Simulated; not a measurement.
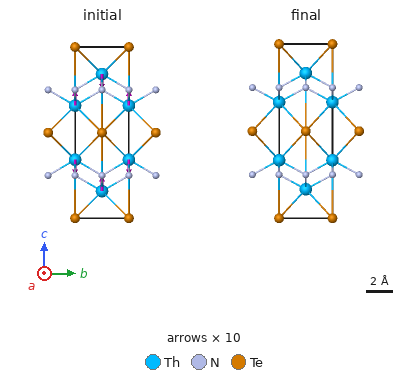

The structure of a crystal of Th2TeN2 (built on the La2O2Te type) (coarse preliminary run) before (left) and after (right) a relaxation, at one scale. The purple arrows give the displacements (the part carried along by the change of the cell is left out), 10 times their true length.

The picture is a ball-and-stick view of the conventional cell (2 times the calculation's cell), seen along the a axis. Lengths and directions refer to the drawn axes.

The calculation used an electronic-structure code, DFT PBE, scalar-relativistic, plane waves, PAW. Settings: plane-wave cutoff 420 eV; k-point mesh 6 × 6 × 6; occupations gaussian; smearing width 0.05 eV; no spin polarisation; cell relaxed at fixed volume; force threshold 0.04 eV/Å; at most 40 steps.

> What changed between the two?

Over 4 accepted moves (5 points after the start) the energy falls by 65.8 meV per atom. Largest force component: 2.7 eV/Å at the start, 0.0034 eV/Å at the end. The pressure goes from −9.42 to −3.98 GPa. The SCF was repeated once at an unchanged geometry on a basis and grid sized afresh for the cell, which shifted the energy by 0.1 meV per atom at most. The largest moves relative to the cell, 0.12 Å, are those of Th atoms. Te and N stay in place. The drawn cell changes at constant volume: a = b 4.200 → 4.164 Å (−0.9 %), c 13.354 → 13.587 Å (+1.7 %). Among the contacts that change: Te–Th 3.643 → 3.714 Å, N–Th 2.433 → 2.370 Å, Te–Th 4.567 → 4.530 Å. Among the angles between lasting bonds that change: Th–N–Th 119.3° → 122.9°. The space group stays I4/mmm (No. 139). Cost: 15 s on 4 threads of Arm Neoverse V2, with other jobs on the host, peak memory 0.5 GiB.
